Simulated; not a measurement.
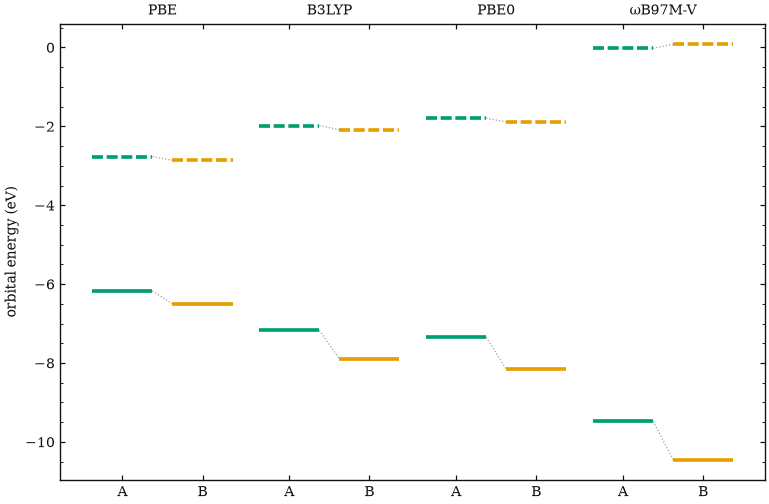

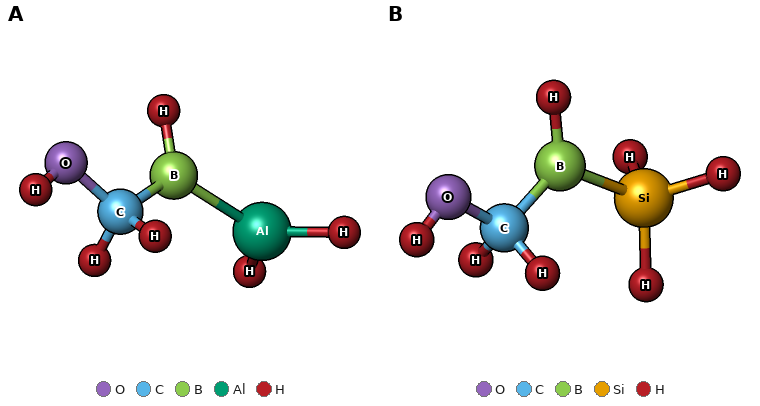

One change: A, CH₆AlBO (SMILES OC[BH][AlH2]), becomes B, CH₇BOSi (SMILES OCB[SiH3]). AlH₂ on B is replaced by SiH₃. HOMO (solid) and LUMO (dashed) computed in def2-TZVPP at PBE0-D4/def2-TZVP geometries, both minima by their frequencies, gas phase. Empty levels above zero depend strongly on the basis.

What does the change do to HOMO and LUMO?

PBE: the HOMO falls by 0.33 eV, the LUMO falls by 0.10 eV, and the separation goes from 3.41 to 3.64 eV. B3LYP: the HOMO falls by 0.73 eV, the LUMO falls by 0.10 eV, and the separation goes from 5.19 to 5.81 eV. PBE0: the HOMO falls by 0.81 eV, the LUMO falls by 0.09 eV, and the separation goes from 5.55 to 6.27 eV. ωB97M-V: the HOMO falls by 0.97 eV, the LUMO rises by 0.10 eV, and the separation goes from 9.46 to 10.53 eV.

Do the functionals agree on the effect?

Not on every direction; the HOMO shift lies between −0.97 and −0.33 eV and the LUMO shift between −0.10 and 0.10 eV, while the separations themselves differ by up to 6.9 eV between functionals.

Caveats: one conformer of each flexible molecule.
